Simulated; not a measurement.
PbSe: geometry relaxation (part 1 of 2)

The run: geometry relaxation of PbSe (P6₃mc, 4 atoms in the cell). Method and program: DFT, PBEsol, plane waves, PAW, no spin polarisation.

The structure was built on a prototype by a generator. The geometry comes from this level: PBE. Figures and captions count atoms from 1; the log counts them from 0 in places.

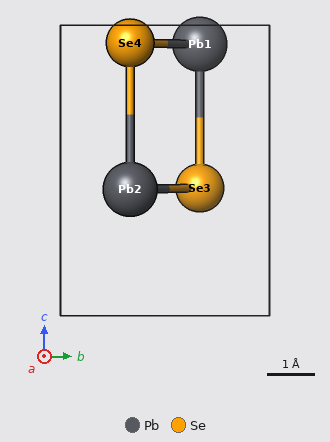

Fig. 1: The input geometry (ball-and-stick view of the cell of the calculation, along the a axis; atoms are numbered from 1 in the order of the input). An atom can appear more than once, as a periodic image. Near neighbours in the periodic cell (some may lie outside the picture): Pb has 5 Se at 3.01 to 3.16 Å; Se has 5 Pb at 3.01 to 3.16 Å.

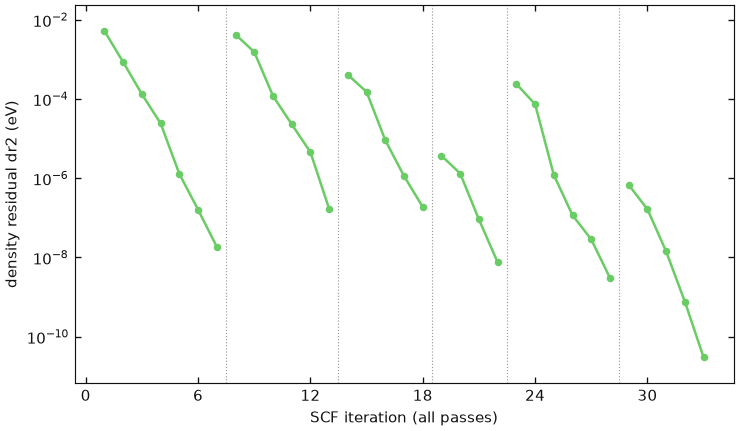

Fig. 2: Convergence of the self-consistent field: density residual dr2 against the SCF iteration. The dotted lines part the SCF passes of the relaxation: geometry steps, rejected trials and re-solves on a re-selected basis. The 6 passes take 4 to 7 iterations each, 33 in all.

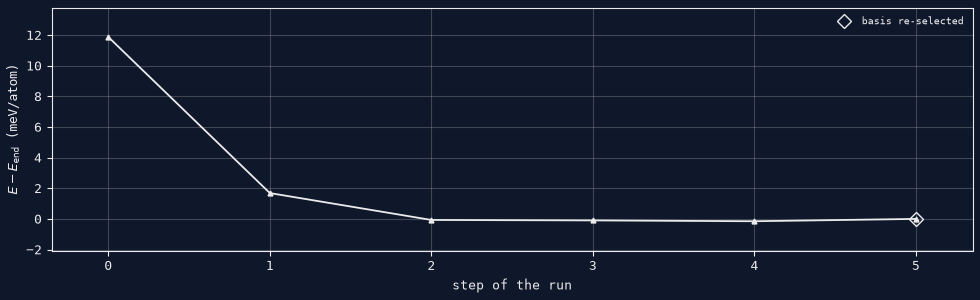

Fig. 3: Progress of the relaxation, step by step (the first geometry is step 0 here and step 1 in the log).

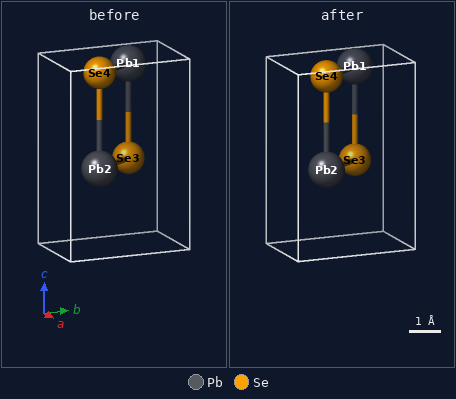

Fig. 4: Before (left) and after (right) the relaxation, at one scale (ball-and-stick view of the cell of the calculation, seen slightly off an axis). The largest moves relative to the cell, 0.013 Å, are those of Pb1, Pb2, Se3 and Se4. Largest moves by element: Pb 0.013 Å, Se 0.013 Å. Cell: a = b 5.208 → 5.121 Å (−1.7 %), c 6.264 → 6.146 Å (−1.9 %). Volume −5.1 %. Distances before and after: Pb1–Se3 3.161 → 3.076 Å, Pb1–Se4 3.007 → 2.956 Å. The space group (tolerance 0.01 Å) goes from P6_3mc (No. 186) to P6_3/mmc (No. 194). The energy falls by 12.0 meV per atom in 4 geometry steps. The largest force component goes from 0.0043 to 0.0011 eV/Å. The pressure goes from −1.91 to 0.00 GPa. A last SCF at the same geometry on a re-selected plane-wave basis shifts the energy by +0.2 meV per atom. (Atoms are counted from 1 in the order of the input.)

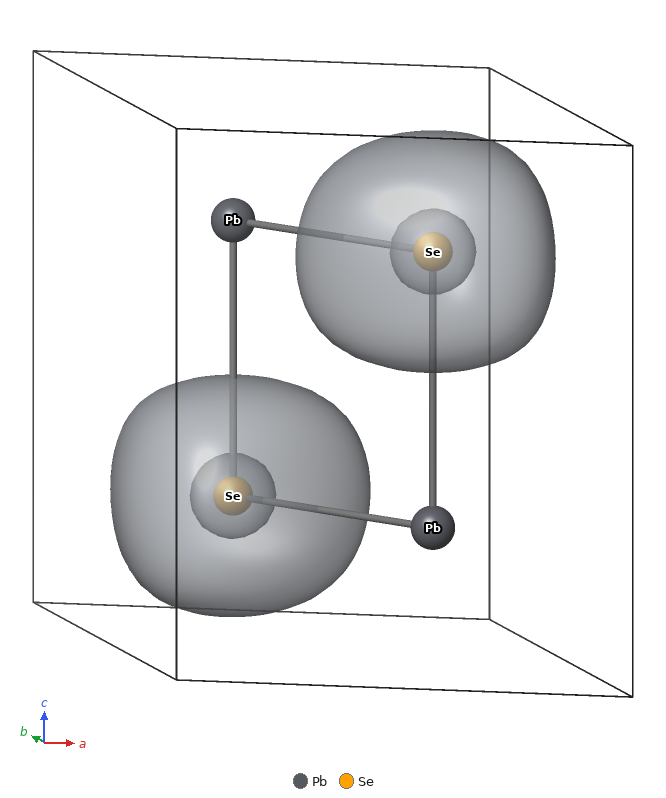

Fig. 5: Isosurface of the ELF at 0.55 (grey), seen slightly off an axis. Only the valence region is drawn (cores and ρ < 0.01 e/Å³ removed). Sticks mark near contacts. The outline is the cell set on symmetry axes. Values along the shortest contacts: Pb–Se (2.96 Å): the ELF peaks at about 0.80 in the valence shell of Se, 0.8 Å from its nucleus, and drops to about 0.25 between the two atoms. Pb–Se (3.07 Å): the ELF peaks at about 0.80 in the valence shell of Se, 0.8 Å from its nucleus, and drops to about 0.25 between the two atoms. In a PAW calculation such maps are meaningful between the atoms, not at the nuclei.

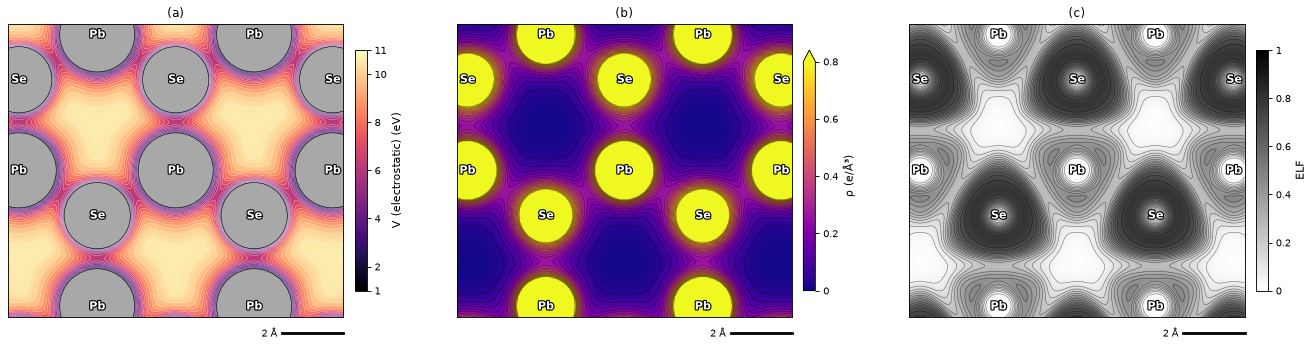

Fig. 6: (a) electrostatic potential (local pseudopotential plus Hartree) felt by an electron; (b) valence electron density; (c) electron localisation function on the (001) plane of the conventional cell. Grey discs, where drawn, cover atomic cores. Pb–Se (2.96 Å): the density is about 0.26 e/Å³ at the midpoint; the ELF peaks at about 0.80 in the valence shell of Se, 0.8 Å from its nucleus, and drops to about 0.25 between the two atoms. Away from the nuclei the density in this plane falls to 0.006 e/Å³ at its lowest. Outside the cores the potential energy rises away from the atoms and is highest about 2.9 Å from the nearest atoms; outside the discs it spans about 9 eV, and its zero is arbitrary.

The input and output of the run follow.

The input
```yaml
crystal:
  lattice:
    - [5.207603469, 0.0, 0.0]
    - [-2.6038017346, 4.509916897, 0.0]
    - [0.0, 0.0, 6.2635707288]
  atoms:
    - { symbol: Pb, position: [0.3333333333, 0.6666666667, -0.0648560059] }
    - { symbol: Pb, position: [0.6666666667, 0.3333333333, 0.4351439941] }
    - { symbol: Se, position: [0.3333333333, 0.6666666667, 0.4398560059] }
    - { symbol: Se, position: [0.6666666667, 0.3333333333, 0.9398560059] }
kpoints:
  mp_grid: { grid: [6, 6, 4] }
hamiltonian:
  xc: pbesol
scf:
  occupations: { method: fermi_dirac, width: 0.02 }
relax:
  f_tol: 0.005
  cell: {}
output:
  write_density: true
  write_potential: true
  elf: true
  volumetric_format: npy
```

Launched with:
```bash
dft run input.yaml --threads 2 --pin off --max-ram 2211MiB --backend cpu --events-out ev --progress --plain --runs-dir out
```

Output
```
Engine: dft, aarch64-unknown-linux-gnu
Pseudopotentials: kind: paw
Pseudopotential: Pb, paw, valence charge 14, recommended cutoff 420 eV (normal), Pb.paw
Pseudopotential: Se, paw, valence charge 16, recommended cutoff 420 eV (normal), Se.paw
Functional definition: PBEsol
  exchange = pbesol_x
  correlation = pbesol_c
Crystal: 4 atoms, lattice volume = 147.105 Å³
Basis set: ecut = 420 eV, 2895 PW (Γ), exchange–correlation on 72×72×90 points (8 copies of the dense FFT grid, shifted against one another)
Bands: 36, of which v1, the nominal top of the filled ones, is band 30 counted from 1 (29 counted from 0)
Symmetry: 12 space group operations
Space group: P63mc (ITA 186), of the structure as read, at distance tolerance 5.3e-5 Å
k-points: 21 of 144 (time reversal used)
Non-local potential: Pb, projectors of the file, l = 0: 2, l = 1: 2, l = 2: 2, l = 3: 2
Non-local potential: Se, projectors of the file, l = 0: 2, l = 1: 2, l = 2: 3, l = 3: 1
PAW form: soft (Blöchl's): semilocal exchange-correlation on the pseudo side does not see the compensation charge
PAW frozen core: Pb, regenerated for the run's functional, and the local potential with it (the file was generated under x = pbe(κ = 0.804, μ = 0.2195149727645171), c = pbe(β = 0.06672455060314922))
PAW frozen core: Se, regenerated for the run's functional, and the local potential with it (the file was generated under x = pbe(κ = 0.804, μ = 0.2195149727645171), c = pbe(β = 0.06672455060314922))
PAW one-centre angular grid: Pb, 590 points (default); XC on 64 Gauss nodes
PAW one-centre angular grid: Se, 590 points (default); XC on 64 Gauss nodes
Initial density: superposition of atomic densities (neutral atoms: chi_scale 0, normalization atom), corrected by the library's trained network
Initial wavefunctions: pseudopotential atomic-orbital guess
Functional: x = pbesol(κ = 0.804, μ = 0.12345679012345678), c = pbesol(β = 0.046)
SCF iter   1: F=—  HF=-34359.885112 eV  |F-HF|=—  |Δ(HF+E_count)|=         —  Δρ=1.63e-3  dr2=5.19e-3  ethr=1.77e-3  ⟨swp⟩=7.9  Hψ=3190  notcnv=0
preconditioner: auto → Resta (q_TF=auto, 2.350 Å⁻¹)  ε∞=2.9  [insulator: Δε(μ)=1.094 eV  Ē_g=14.042 eV  σ=0.020 eV  W_gap=1.00  n_scr=22 (ndim 8)  ℏωp=19.4 eV  f_vac=0.182  D(μ)=0.00/eV (n_scr^D=0)  ε∞_Penn≈2.9]
SCF iter   2: F=—  HF=-34359.882220 eV  |F-HF|=—  |Δ(HF+E_count)|=   2.89e-3  Δρ=8.87e-4  dr2=8.48e-4  ethr=8.65e-6  ⟨swp⟩=3.0  Hψ=1687  notcnv=0  defer=31
SCF iter   3: F=—  HF=-34359.882444 eV  |F-HF|=—  |Δ(HF+E_count)|=   2.25e-4  Δρ=2.74e-4  dr2=1.32e-4  ethr=1.41e-6  ⟨swp⟩=2.0  Hψ=1156  notcnv=0  defer=31
SCF iter   4: F=—  HF=-34359.882542 eV  |F-HF|=—  |Δ(HF+E_count)|=   9.79e-5  Δρ=9.67e-5  dr2=2.41e-5  ethr=2.20e-7  ⟨swp⟩=2.0  Hψ=892  notcnv=0  defer=31
SCF iter   5: F=—  HF=-34359.882568 eV  |F-HF|=—  |Δ(HF+E_count)|=   2.53e-5  Δρ=1.97e-5  dr2=1.28e-6  ethr=4.01e-8  ⟨swp⟩=2.0  Hψ=931  notcnv=0  defer=31
SCF iter   6: F=—  HF=-34359.882570 eV  |F-HF|=—  |Δ(HF+E_count)|=   2.73e-6  Δρ=7.60e-6  dr2=1.60e-7  ethr=2.13e-9  ⟨swp⟩=2.0  Hψ=1355  notcnv=0  defer=31
SCF iter   7: F=-34359.882571 eV  HF=-34359.882571 eV  |F-HF|=1.33e-7  |Δ(HF+E_count)|=   2.58e-7  Δρ=3.00e-6  dr2=1.85e-8  ethr=1.67e-10  ⟨swp⟩=8.6  Hψ=5291  notcnv=0
SCF 1 converged in 7 iterations: F = -34359.882571 eV  dr2 = 1.85e-8
  Residual-converged pass: ⟨swp⟩=1.0  Hψ=840  notcnv=0  max |occ|·‖R‖ = 7.1e-9 eV (tolerance 1.0e-8 eV)  dr2=1.85e-8  dr2_onsite=1.14e-9  max |Δocc| = 2.5e-24
  greatest PAW one-centre occupation: 1.000 electrons in one spin orbital (limit 2), on the Se atom at site 3 (counted from 0), in its partial waves of l = 2
relax step   1: F+E_penalty+E_count = -34359.88257072 eV  Δ(F+E_penalty+E_count) = +0.000e0 eV  max|allowed force component| = 4.315e-3 eV/Å  Δτ_max = 0.0000 Å  P = -1.913 GPa  Ω = 147.105 Å³  (7 SCF iters, dr2 threshold 1.00e-7 eV, accepted)
Crystal: 4 atoms, lattice volume = 136.816 Å³
Basis set: ecut = 420 eV, 2703 PW (Γ), exchange–correlation on 72×72×90 points (8 copies of the dense FFT grid, shifted against one another)
Initial density: handed on by an earlier stage of this run
Initial wavefunctions: those handed on with the density
iter 1 solved again at ethr=8.93e-6 eV; its pass at ethr=3.10e-3 eV (dr2=5.36e-3 eV) is discarded
SCF iter   1: F=—  HF=-34359.923941 eV  |F-HF|=—  |Δ(HF+E_count)|=         —  Δρ=1.28e-3  dr2=4.22e-3  ethr=8.93e-6  ⟨swp⟩=3.6  Hψ=4527  notcnv=0
preconditioner: auto → Resta (q_TF=auto, 2.378 Å⁻¹)  ε∞=3.0  [insulator: Δε(μ)=1.000 eV  Ē_g=14.276 eV  σ=0.020 eV  W_gap=1.00  n_scr=22 (ndim 8)  ℏωp=20.1 eV  f_vac=0.166  D(μ)=0.00/eV (n_scr^D=0)  ε∞_Penn≈3.0]
SCF iter   2: F=—  HF=-34359.923328 eV  |F-HF|=—  |Δ(HF+E_count)|=   6.13e-4  Δρ=7.70e-4  dr2=1.54e-3  ethr=7.04e-6  ⟨swp⟩=1.6  Hψ=786  notcnv=0
SCF iter   3: F=—  HF=-34359.923240 eV  |F-HF|=—  |Δ(HF+E_count)|=   8.87e-5  Δρ=1.95e-4  dr2=1.19e-4  ethr=2.56e-6  ⟨swp⟩=2.1  Hψ=974  notcnv=0
SCF iter   4: F=—  HF=-34359.923291 eV  |F-HF|=—  |Δ(HF+E_count)|=   5.08e-5  Δρ=7.94e-5  dr2=2.30e-5  ethr=1.99e-7  ⟨swp⟩=2.0  Hψ=1386  notcnv=0
SCF iter   5: F=—  HF=-34359.923308 eV  |F-HF|=—  |Δ(HF+E_count)|=   1.77e-5  Δρ=4.48e-5  dr2=4.53e-6  ethr=3.84e-8  ⟨swp⟩=2.0  Hψ=1386  notcnv=0
SCF iter   6: F=-34359.923325 eV  HF=-34359.923325 eV  |F-HF|=5.56e-7  |Δ(HF+E_count)|=   1.65e-5  Δρ=9.71e-6  dr2=1.68e-7  ethr=6.67e-10  ⟨swp⟩=7.5  Hψ=5091  notcnv=0
SCF 2 converged in 6 iterations: F = -34359.923325 eV  dr2 = 1.68e-7
relax step   2: F+E_penalty+E_count = -34359.92332538 eV  Δ(F+E_penalty+E_count) = -4.075e-2 eV  max|allowed force component| = 1.642e-2 eV/Å  Δτ_max = 0.0003 Å  P = +0.858 GPa  Ω = 136.816 Å³  energy of the carried Pulay correction = +8.829e-4 eV  (6 SCF iters, dr2 threshold 4.00e-7 eV, accepted)
Crystal: 4 atoms, lattice volume = 139.841 Å³
Basis set: ecut = 420 eV, 2739 PW (Γ), exchange–correlation on 72×72×90 points (8 copies of the dense FFT grid, shifted against one another)
iter 1 solved again at ethr=8.83e-7 eV; its pass at ethr=3.10e-3 eV (dr2=5.30e-4 eV) is discarded
SCF iter   1: F=—  HF=-34359.930388 eV  |F-HF|=—  |Δ(HF+E_count)|=         —  Δρ=3.98e-4  dr2=4.06e-4  ethr=8.83e-7  ⟨swp⟩=2.8  Hψ=4581  notcnv=0
preconditioner: auto → Resta (q_TF=auto, 2.369 Å⁻¹)  ε∞=3.0  [insulator: Δε(μ)=1.050 eV  Ē_g=14.193 eV  σ=0.020 eV  W_gap=1.00  n_scr=22 (ndim 8)  ℏωp=19.9 eV  f_vac=0.177  D(μ)=0.00/eV (n_scr^D=0)  ε∞_Penn≈3.0]
SCF iter   2: F=—  HF=-34359.930338 eV  |F-HF|=—  |Δ(HF+E_count)|=   5.00e-5  Δρ=2.42e-4  dr2=1.51e-4  ethr=6.76e-7  ⟨swp⟩=1.1  Hψ=758  notcnv=0
SCF iter   3: F=—  HF=-34359.930333 eV  |F-HF|=—  |Δ(HF+E_count)|=   5.40e-6  Δρ=5.18e-5  dr2=9.04e-6  ethr=2.51e-7  ⟨swp⟩=2.0  Hψ=909  notcnv=0
SCF iter   4: F=—  HF=-34359.930341 eV  |F-HF|=—  |Δ(HF+E_count)|=   8.35e-6  Δρ=1.87e-5  dr2=1.13e-6  ethr=1.51e-8  ⟨swp⟩=2.8  Hψ=1248  notcnv=0
SCF iter   5: F=-34359.930344 eV  HF=-34359.930344 eV  |F-HF|=1.40e-7  |Δ(HF+E_count)|=   2.88e-6  Δρ=8.55e-6  dr2=1.87e-7  ethr=6.67e-10  ⟨swp⟩=9.3  Hψ=6127  notcnv=0
SCF 3 converged in 5 iterations: F = -34359.930344 eV  dr2 = 1.87e-7
relax step   3: F+E_penalty+E_count = -34359.93034436 eV  Δ(F+E_penalty+E_count) = -7.019e-3 eV  max|allowed force component| = 9.147e-3 eV/Å  Δτ_max = 0.0010 Å  P = -0.075 GPa  Ω = 139.841 Å³  energy of the carried Pulay correction = +6.121e-4 eV  (5 SCF iters, dr2 threshold 4.00e-7 eV, accepted)
Crystal: 4 atoms, lattice volume = 139.598 Å³
iter 1 solved again at ethr=2.30e-8 eV; its pass at ethr=3.10e-3 eV (dr2=1.38e-5 eV) is discarded
SCF iter   1: F=—  HF=-34359.930463 eV  |F-HF|=—  |Δ(HF+E_count)|=         —  Δρ=5.04e-5  dr2=3.69e-6  ethr=2.30e-8  ⟨swp⟩=3.0  Hψ=3728  notcnv=0
preconditioner: auto → Resta (q_TF=auto, 2.370 Å⁻¹)  ε∞=3.0  [insulator: Δε(μ)=1.043 eV  Ē_g=14.202 eV  σ=0.020 eV  W_gap=1.00  n_scr=22 (ndim 8)  ℏωp=19.9 eV  f_vac=0.176  D(μ)=0.00/eV (n_scr^D=0)  ε∞_Penn≈3.0]
SCF iter   2: F=—  HF=-34359.930461 eV  |F-HF|=—  |Δ(HF+E_count)|=   2.40e-6  Δρ=2.86e-5  dr2=1.31e-6  ethr=6.15e-9  ⟨swp⟩=2.1  Hψ=1386  notcnv=0
SCF iter   3: F=—  HF=-34359.930461 eV  |F-HF|=—  |Δ(HF+E_count)|=   5.42e-8  Δρ=5.71e-6  dr2=9.06e-8  ethr=2.18e-9  ⟨swp⟩=2.0  Hψ=900  notcnv=0
SCF iter   4: F=-34359.930461 eV  HF=-34359.930461 eV  |F-HF|=4.42e-9  |Δ(HF+E_count)|=   1.71e-8  Δρ=2.07e-6  dr2=7.48e-9  ethr=3.55e-11  ⟨swp⟩=8.0  Hψ=5064  notcnv=0
SCF 4 converged in 4 iterations: F = -34359.930461 eV  dr2 = 7.48e-9
relax step   4: F+E_penalty+E_count = -34359.93046102 eV  Δ(F+E_penalty+E_count) = -1.167e-4 eV  max|allowed force component| = 8.970e-3 eV/Å  Δτ_max = 0.0009 Å  P = -0.004 GPa  Ω = 139.598 Å³  energy of the carried Pulay correction = +6.335e-4 eV  (4 SCF iters, dr2 threshold 2.13e-8 eV, accepted)
Crystal: 4 atoms, lattice volume = 139.572 Å³
iter 1 solved again at ethr=3.89e-7 eV; its pass at ethr=3.10e-3 eV (dr2=2.33e-4 eV) is discarded
```

The PBEsol relaxation behind this (4 atoms in its input) took 32 s (wall time) on 2 threads of Arm Neoverse V1, with a peak memory of 0.42 GiB. The host was shared with other jobs. The program was a development build.
